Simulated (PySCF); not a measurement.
**Run report: C$_{5}$H$_{5}$NO$_{2}$, NMR shielding calculation**

System: C$_{5}$H$_{5}$NO$_{2}$ (1-cyanocyclopropanecarboxylic acid).
Method: GIAO PBE0/pcSseg-1 NMR shielding, non-relativistic, gas phase (PySCF 2.14.0).

The geometry comes from this level: GFN2-xTB, MD frame at 7600.5 fs, 200 K. Figures and captions count atoms from 1; the log counts them from 0 in places.

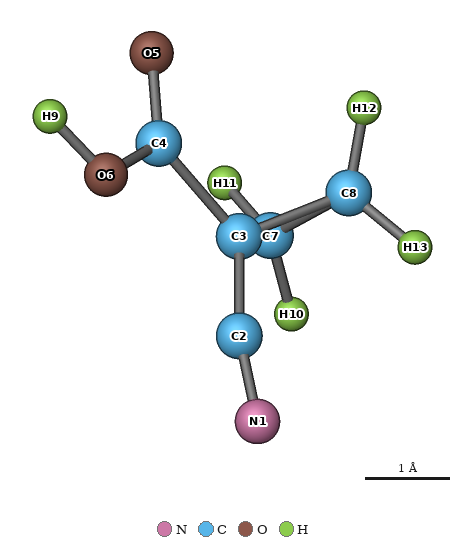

The structure (ball-and-stick view, seen at a tilt; atoms are numbered from 1 in the order of the input). Bond lengths as drawn: C–C 1.44 to 1.54 Å, C–H 1.04 to 1.11 Å, C–N 1.15 Å, C–O 1.19 to 1.33 Å and H–O 0.99 Å.

Input file:
```
{"job": {"kind": "nmr", "xc": "PBE0", "basis": "pcSseg-1", "pop": false}, "charge": 0, "multiplicity": 1}
N     -2.949036    -0.712045     0.773318
C     -2.063529    -0.042773     0.474839
C     -0.764981     0.535454     0.259971
C     -0.754462     1.950228    -0.357613
O      0.202567     2.627417    -0.530732
O     -2.006406     2.375280    -0.536991
C      0.495793    -0.299604     0.029334
C      0.224907     0.379404     1.343382
H     -1.958381     3.243032    -1.015401
H      0.438705    -1.404466    -0.019584
H      1.240569     0.027842    -0.692894
H      0.789389     1.207150     1.626821
H     -0.114782    -0.257835     2.114388
```

The first line tells a small driver script what to run in PySCF; the rest is the geometry in Å.

Launch command:
```bash
OMP_NUM_THREADS=1 python <driver script> task.json out
```

What the program printed:
```
coarse grid: 11768 points
cycle   1  E = -397.9600958294  dE =  1.574e+00  |g| = 9.832e-01  |ddm| = 3.441e+00
cycle   2  E = -397.4340723665  dE =  5.260e-01  |g| = 1.937e+00  |ddm| = 2.395e+00
cycle   3  E = -398.1260693459  dE = -6.920e-01  |g| = 3.174e-01  |ddm| = 1.823e+00
cycle   4  E = -398.1440196769  dE = -1.795e-02  |g| = 1.012e-01  |ddm| = 2.738e-01
cycle   5  E = -398.1457357290  dE = -1.716e-03  |g| = 3.551e-02  |ddm| = 8.629e-02
cycle   6  E = -398.1459588871  dE = -2.232e-04  |g| = 1.374e-02  |ddm| = 3.100e-02
cycle   7  E = -398.1459943778  dE = -3.549e-05  |g| = 3.315e-03  |ddm| = 1.107e-02
cycle   8  E = -398.1459965464  dE = -2.169e-06  |g| = 7.457e-04  |ddm| = 3.030e-03
final grid: 116312 points
cycle   9  E = -398.2126010295  dE = -2.442e-05  |g| = 1.161e-02  |ddm| = 2.920e-02
cycle  10  E = -398.2125617714  dE =  3.926e-05  |g| = 1.868e-02  |ddm| = 2.253e-02
cycle  11  E = -398.2126259161  dE = -6.414e-05  |g| = 2.595e-03  |ddm| = 1.462e-02
cycle  12  E = -398.2126271482  dE = -1.232e-06  |g| = 5.240e-04  |ddm| = 2.050e-03
cycle  13  E = -398.2126271945  dE = -4.633e-08  |g| = 2.228e-04  |ddm| = 4.576e-04
cycle  14  E = -398.2126272036  dE = -9.086e-09  |g| = 9.856e-05  |ddm| = 2.192e-04
cycle  15  E = -398.2126272055  dE = -1.898e-09  |g| = 1.920e-05  |ddm| = 8.294e-05
cycle  16  E = -398.2126272055  dE = -7.333e-11  |g| = 4.504e-06  |ddm| = 1.797e-05
```

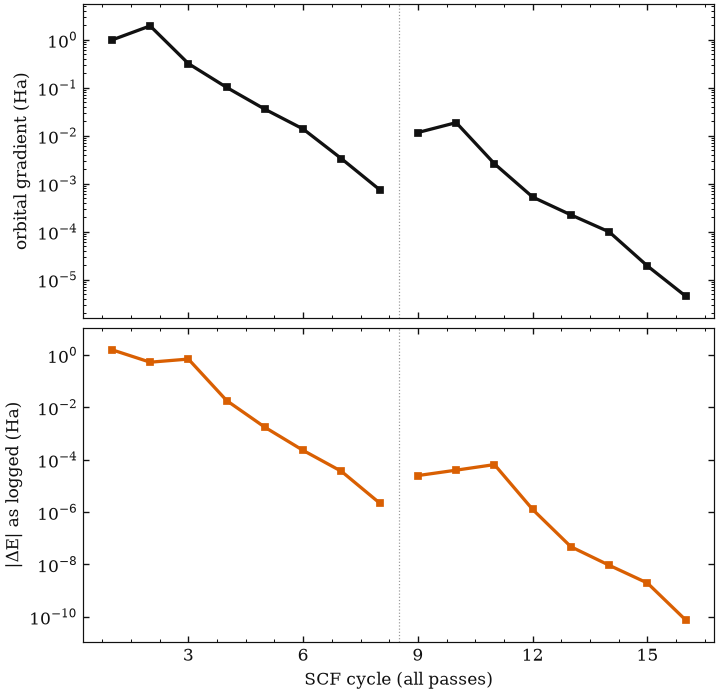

Convergence of the self-consistent field: orbital gradient and size of the energy change against the SCF cycle. The dotted line marks the change from a coarse to the final integration grid. The first 8 cycles use a coarse grid, the final grid takes over at cycle 9, and the field converges after 16 cycles in all.

```
converged SCF energy = -398.2126272055

GIAO shielding tensors (ppm)
atom      isotropic    diamagn.    paramagn.     s11        s22        s33       span
  0 N      -41.160     340.285    -381.444   -229.670   -191.373    297.564    527.234
  1 C       60.323     259.746    -199.423    -58.861    -52.935    292.766    351.627
  2 C      166.563     255.709     -89.147    133.663    145.472    220.554     86.891
  3 C       13.544     245.273    -231.729    -82.336     48.463     74.503    156.840
  4 O      -52.768     402.170    -454.938   -257.556   -190.897    290.149    547.704
  5 O      111.472     387.697    -276.225    -34.596    132.753    236.260    270.856
  6 C      166.380     247.401     -81.020    124.791    173.805    200.545     75.754
  7 C      169.075     251.685     -82.610    133.223    177.110    196.890     63.667
  8 H       24.892      25.825      -0.933     19.361     21.571     33.743     14.382
  9 H       29.569      29.958      -0.389     24.215     26.176     38.316     14.102
 10 H       29.823      30.274      -0.451     24.204     27.075     38.189     13.985
 11 H       31.228      32.041      -0.813     25.971     28.266     39.447     13.476
 12 H       31.196      31.905      -0.709     25.714     27.693     40.181     14.467
```

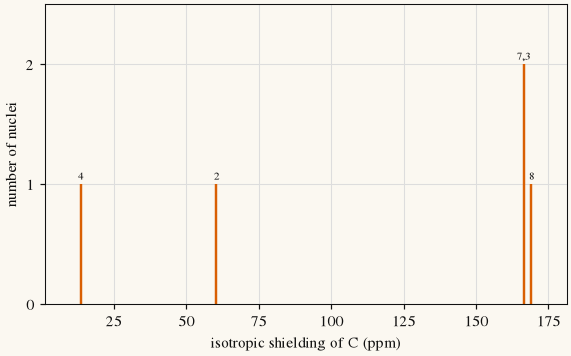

Isotropic shieldings of the carbon nuclei in this fixed geometry, labelled by atom number; shielding grows to the right, so chemical shift grows to the left. The least shielded is C4 (13.5 ppm), the most shielded C8 (169.1 ppm).

Summary:

| quantity | value |
| --- | --- |
| outcome | converged |
| total energy | −398.212627 hartree |
| HOMO | −8.69 eV |
| LUMO | −0.41 eV |
| dipole moment | 2.62 D |
| isotropic shielding, N | −41.2 ppm |
| isotropic shielding, C | 13.5 to 169.1 ppm |
| isotropic shielding, O | −52.8 to 111.5 ppm |
| isotropic shielding, H | 24.9 to 31.2 ppm |
| hardware | 1 CPU thread, shared host |
| wall time | 13 s |
| peak memory | 0.83 GiB |

Hardware: one thread of AMD EPYC 9B14. The machine was shared with other jobs.
